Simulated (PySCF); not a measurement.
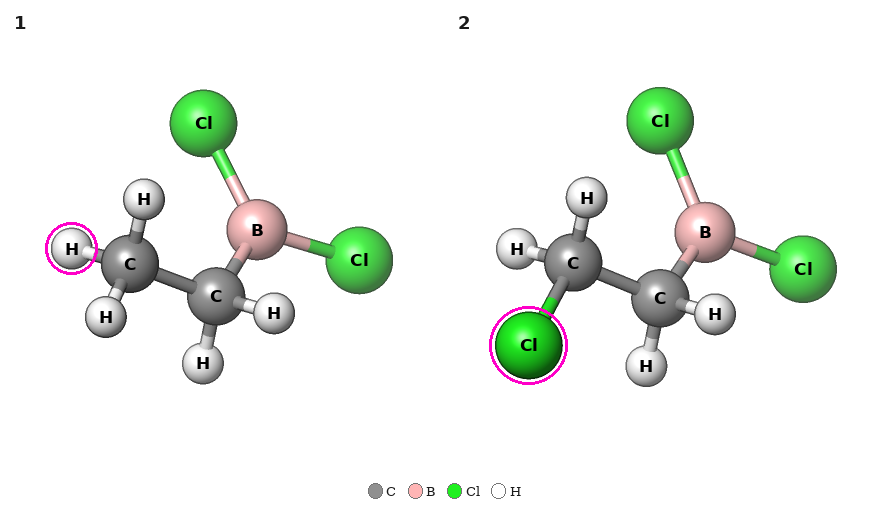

2 molecules with one skeleton, seen from the same side and at one scale; the atom that differs is circled. Charge 0, singlet. Computed geometries: PBE0-D3(BJ)/def2-SVP optimisations, one conformation each. Properties computed with PySCF 2.14.0.

One atom differs, called X below: H in panel 1, Cl in panel 2. Their formulas are C2H5BCl2 (`CCB(Cl)Cl`), C2H4BCl3 (`ClCCB(Cl)Cl`).

In which is the HOMO energy (Kohn–Sham orbital) higher (PBE0/6-31G*)?

Answer. In panel 2 (X = Cl).

In which is the length of X–C larger (PBE0-D3(BJ)/def2-SVP)?

Answer. In panel 2 (X = Cl).

Give the values. With PBE0-D3(BJ)/def2-SVP: length of X–C (Å), mean angle X–C–H (°). With PBE0/6-31G*: dipole moment (D), HOMO energy (Kohn–Sham orbital) (eV), HOMO–LUMO gap (eV).

| quantity | 1 (H) | 2 (Cl) | 2 − 1 |
| --- | --- | --- | --- |
| length of X–C (Å) | 1.100 | 1.790 | +0.690 |
| mean angle X–C–H (°) | 107.4 | 106.9 | −0.5 |
| dipole moment (D) | 1.69 | 0.72 | −0.97 |
| HOMO energy (Kohn–Sham orbital) (eV) | −8.83 | −8.45 | +0.38 |
| HOMO–LUMO gap (eV) | 7.74 | 6.96 | −0.78 |

Wall times with 10 atoms in the input: PBE0/6-31G* NMR shielding, 12 s; TDDFT PBE0/6-31G*, 16 s; PBE0-D3(BJ)/def2-SVP geometry optimisation (2 runs), 55 to 84 s each. They ran on one thread of Arm Neoverse N1. The times give a sense of scale, and aren't a controlled comparison. The hosts were shared with other jobs.
